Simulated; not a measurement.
# ReRu2: one candidate structure

Aim: relax ReRu2 from this start, MoSi2 (C11b) type (I4/mmm, No. 139), and see where it ends.

Computed with an electronic-structure code (DFT PBE, scalar-relativistic, plane waves, PAW, unless a step's input says otherwise).

## Step 1: The system as given

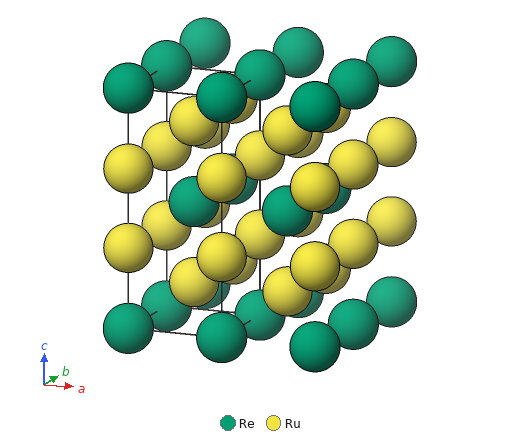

The starting structure, seen slightly off an axis (rhenium teal, ruthenium yellow). 2×2×1 cells are drawn. Atoms on the faces are drawn again on the opposite ones. The cell drawn here is the conventional one.

As a file:

```
CELL_PARAMETERS angstrom
-1.58217 1.58217 3.88126
1.58217 -1.58217 3.88126
1.58217 1.58217 -3.88126
ATOMIC_POSITIONS crystal
Re 0.00000 0.00000 0.00000
Ru 0.66500 0.66500 0.00000
Ru 0.33500 0.33500 0.00000
```

## Step 2: A first look at the start

The input, input.yaml:

```yaml
crystal:
  lattice:
    - [-1.5821716477, 1.5821716477, 3.8812648232]
    - [1.5821716477, -1.5821716477, 3.8812648232]
    - [1.5821716477, 1.5821716477, -3.8812648232]
  atoms:
    - { symbol: Re, position: [0.0, 0.0, 0.0] }
    - { symbol: Ru, position: [0.665, 0.665, 0.0] }
    - { symbol: Ru, position: [0.335, 0.335, 0.0] }
basis:
  ecutwfc: 420
kpoints:
  mp_grid: { grid: [8, 8, 8] }
hamiltonian:
  xc: pbe
scf:
  occupations: { method: gaussian, width: 0.1 }
  lower_state_search: "off"
output:
  forces: true
  stress: true
  eigenvalues: true
```

The run is started by

```sh
> dft run input.yaml --threads 1 --pin off --max-ram 2560MiB --backend cpu --events-out ev --progress --plain --runs-dir out
```

The log of the run (excerpt; [...] marks lines left out):

```text
[...]
SCF converged after 6 iterations
Free energy (F): -22623.389060 eV
[...]
E sigma→0 (E₀):  -22623.376194 eV
Entropy (-TS):   -0.025732 eV (-8.577 meV/atom)
Fermi energy:    26.163940 eV
[...]
--- Forces (eV/Å), atoms counted from 1 ---
  atom   1  Re     0.00000000    -0.00000000     0.00000000
  atom   2  Ru     0.00000000     0.00000000     0.11225396
  atom   3  Ru    -0.00000000    -0.00000000    -0.11225396
[...]
--- Stress (GPa, compression-positive) ---
       39.155176       0.000000       0.000000
        0.000000      39.155176       0.000000
        0.000000       0.000000      65.644597
  P = ⅓ Tr σ = 47.9850 GPa (479.850 kbar)
--- Band table (eV; the first three rows and the last of 59) ---
[...]
```

It took 4.7 s on 1 thread of Arm Neoverse N1, shared host; peak memory 0.34 GiB.

Read-out: pressure 48.0 GPa, largest force 0.11 eV/Å, gap on this mesh none (metal). With stress or forces this large, a rough relaxation on a coarse mesh goes ahead of the careful one.

(Part 1 of 3 ends here.)
